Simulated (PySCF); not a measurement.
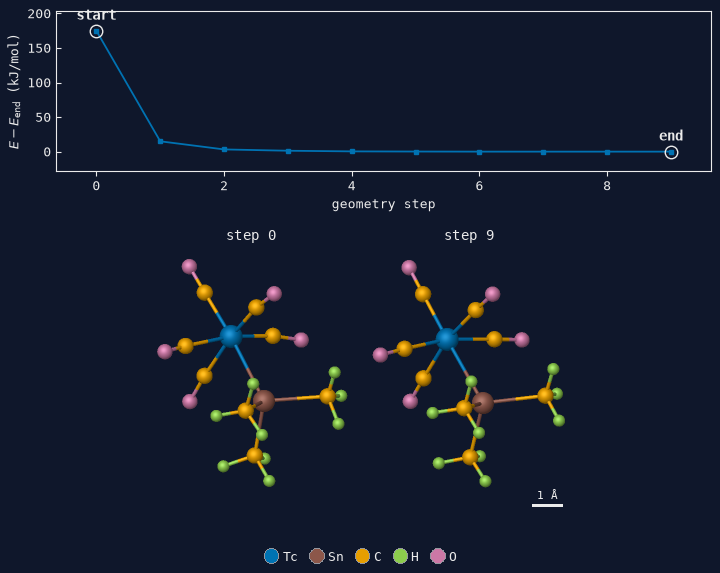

First and last geometry of a relaxation of C₈H₉O₅SnTc, with the history of the run. Style: ball-and-stick. Shown from a free direction.

The start comes from GFN2-xTB. Its atoms were then displaced at random by about 0.03 Å.

All numbers below come from PBE0-D3(BJ)/def2-SVP geometry optimisation, gas phase (PySCF 2.14.0, density-fitted response routines). 

What do the curves and the structures tell?

Answer. It converged. After 9 geometry steps the energy has fallen by 175.0 kJ/mol. The atom that moves furthest after the best rigid fit is a C atom (0.17 Å). Largest moves by element: C 0.17 Å, H 0.16 Å, O 0.15 Å, Tc 0.12 Å, Sn 0.10 Å. Among the contacts that change: C–Tc 1.837 → 1.979 Å, C–H 1.188 → 1.100 Å, C–H 1.014 → 1.100 Å, C–Tc 1.902 → 1.978 Å. Among the angles between lasting bonds that change: H–C–H 100.4° → 108.7°, Sn–C–H 117.2° → 109.5°, Tc–C–O 170.7° → 178.4°.

The PBE0-D3(BJ)/def2-SVP geometry optimisation behind this (24 atoms in its input) took 7.8 min of wall time on 2 threads of Intel Xeon at 2.6 GHz, with a peak memory of 2.6 GiB. The host was shared with other jobs.
